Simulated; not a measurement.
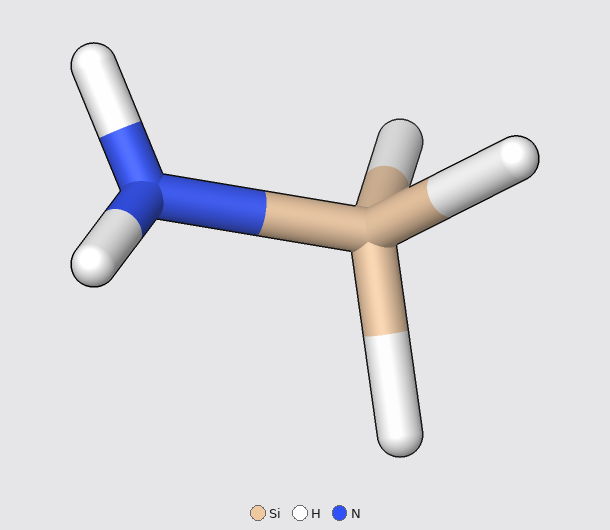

The computed structure is the end point of a PBE0-D4/def2-TZVP optimisation. No frequency run is at hand to confirm it as a minimum. Properties computed with RKS PBE0-D4/def2-TZVP.

What does the calculation give?

The species is H5NSi.
- dipole moment: 1.37 D
- dispersion correction: −6.7 kJ/mol

Timing: a run of the PBE0-D4/def2-TZVP relaxation behind this (7 atoms in its input) took 3.3 s of wall time on 4 threads of Arm Neoverse V1. The host was shared, and the program was a development build.
